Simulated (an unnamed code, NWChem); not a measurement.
## Calibrating B2PLYP/cc-pVDZ on O-containing molecules

The atomisation enthalpy at 298 K in kJ/mol of 6 O-containing molecules: x at B2PLYP/cc-pVDZ, y from tabulated heats of molecules and atoms (Active Thermochemical Tables, CRC Handbook of Chemistry and Physics). Shapes, held fixed at every level: PBE0-D4/def2-TZVP. Flexible molecules stand in one conformer, not always the lowest. Computed values hold a harmonic thermal term (PBE0-D4/def2-TZVP) and the atoms' spin-orbit lowering. Programs: unnamed code, NWChem 7.3.0. A level may come from different programs for different species; with the same settings they agree closely.

```
                 molecule  x (kJ/mol)  y (kJ/mol)
          C2H6O (ethanol)        3095        3226
    C3H6O (allyl alcohol)        3679        3832
  C3H6O (propionaldehyde)        3755        3893
          C3H6O (acetone)        3788        3924
       C3H8O (1-propanol)        4229           ?
C3H8O2 (dimethoxymethane)        4558        4742
```

**Question.** Fit y = c + s·x to the known rows and predict y for C3H8O.

**Answer.** 
1. Means of the 5 rows: x = 3775.00, y = 3923.4.
2. Σ(Δx)² = 1085274, Σ(Δx·Δy) = 1124586, so the slope is 1124586/1085274 = 1.0362.
3. Intercept: 3923.4 − (1.0362) × 3775.00 = 11.7. The largest residual of the fit is 13.
4. C3H8O: 11.7 + 1.0362 × 4229 = 4394 kJ/mol.

The tabulated heats give 4399 kJ/mol, so the prediction is off by -5 kJ/mol, within the largest residual. Uncorrected, B2PLYP/cc-pVDZ misses it by -170 kJ/mol, and the other rows by 148 on average. The line removes about 100 % of this miss. Left out in turn, the other rows are missed by 18 kJ/mol on average, so much of the error is systematic among these molecules.

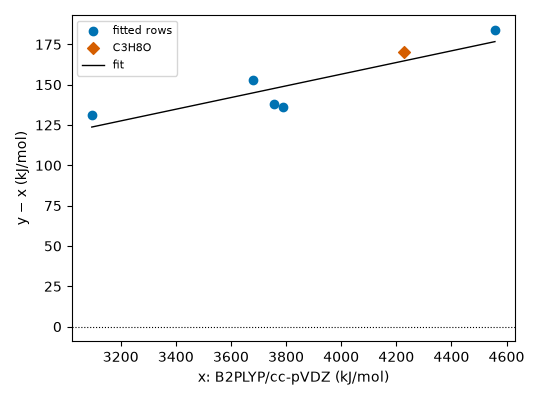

The correction y − x against x, with the fitted line and the withheld molecule.

Cost: PBE0-D4/def2-TZVP vibrational analysis in the unnamed code (4 runs, 9 to 13 atoms), 63 s to 2.4 min each on 2 to 4 threads. The times give a sense of scale. Some hosts were shared with other jobs. The unnamed code was a development build.
